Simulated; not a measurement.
# WF5: one candidate structure

Aim: relax WF5 from this start, SrCu5 type (P6/mmm, No. 191), and see where it ends.

Method: DFT PBE, scalar-relativistic, plane waves, PAW.

3 further runs of the same task are left out: 3 set aside as unsound or not needed.

## 1. The starting structure

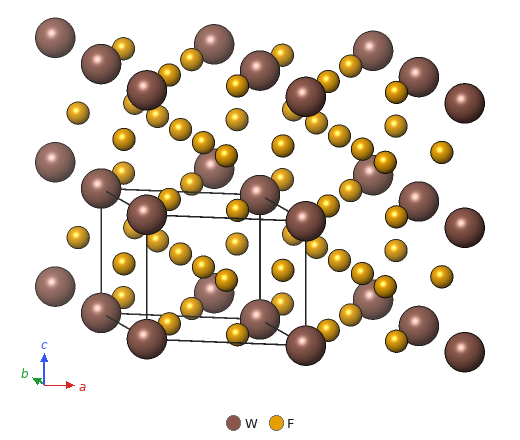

Start, viewed slightly off an axis; tungsten brown, fluorine amber. 2×2×2 cells are drawn. Atoms on the faces are drawn again on the opposite ones.

Coordinates:

```cif
data_structure
_symmetry_space_group_name_H-M 'P 1'
_symmetry_Int_Tables_number 1
_cell_length_a 5.1888
_cell_length_b 5.1888
_cell_length_c 4.0023
_cell_angle_alpha 90.000
_cell_angle_beta 90.000
_cell_angle_gamma 120.000
_cell_volume 93.32
loop_
_atom_site_label
_atom_site_type_symbol
_atom_site_fract_x
_atom_site_fract_y
_atom_site_fract_z
_atom_site_occupancy
W1 W 0.00000 0.00000 0.00000 1
F1 F 0.33333 0.66667 0.00000 1
F2 F 0.66667 0.33333 0.00000 1
F3 F 0.50000 0.00000 0.50000 1
F4 F 0.50000 0.50000 0.50000 1
F5 F 0.00000 0.50000 0.50000 1
```

## 2. Quick check of gap, pressure and forces

input.yaml reads:

```yaml
crystal:
  lattice:
    - [5.1888068757, 0.0, 0.0]
    - [-2.5944034378, 4.4936385696, 0.0]
    - [0.0, 0.0, 4.0023147108]
  atoms:
    - { symbol: W, position: [0.0, 0.0, 0.0] }
    - { symbol: F, position: [0.3333333333, 0.6666666667, 0.0] }
    - { symbol: F, position: [0.6666666667, 0.3333333333, 0.0] }
    - { symbol: F, position: [0.5, 0.0, 0.5] }
    - { symbol: F, position: [0.5, 0.5, 0.5] }
    - { symbol: F, position: [0.0, 0.5, 0.5] }
basis:
  ecutwfc: 420
kpoints:
  mp_grid: { grid: [6, 6, 4] }
hamiltonian:
  xc: pbe
scf:
  occupations: { method: gaussian, width: 0.1 }
  lower_state_search: "off"
output:
  forces: true
  stress: true
  eigenvalues: true
```

Command:

```console
> dft run input.yaml --threads 1 --pin off --max-ram 2560MiB --backend cpu --events-out ev --progress --plain --runs-dir out
```

Log, cut to the lines that bear on the results:

```text
[...]
SCF converged after 9 iterations
Free energy (F): -14407.141912 eV
[...]
E sigma→0 (E₀):  -14407.083825 eV
Entropy (-TS):   -0.116173 eV (-19.362 meV/atom)
Fermi energy:    2.181875 eV
[...]
--- Forces (eV/Å), atoms counted from 1 ---
  atom   1  W     -0.00000000     0.00000000     0.00000000
  atom   2  F      0.00000000     0.00000000     0.00000000
  atom   3  F     -0.00000000    -0.00000000     0.00000000
  atom   4  F      0.00000000     0.00000000     0.00000000
  atom   5  F      0.00000000    -0.00000000     0.00000000
  atom   6  F      0.00000000     0.00000000     0.00000000
[...]
--- Stress (GPa, compression-positive) ---
      -24.789066      -0.000000       0.000000
        0.000000     -24.789066       0.000000
        0.000000       0.000000      -5.508417
  P = ⅓ Tr σ = -18.3622 GPa (-183.622 kbar)
--- Band table (eV; the first three rows and the last of 21) ---
[...]
```

Wall time 1.6 s (1 thread of Intel Xeon 6975P-C (Granite Rapids), shared host); peak memory 0.38 GiB.

Read-out: pressure -18.4 GPa, largest force 0.00 eV/Å, gap on this mesh none (metal). With stress or forces this large, a rough relaxation on a coarse mesh goes ahead of the careful one.

(Part 1 of 3 ends here.)
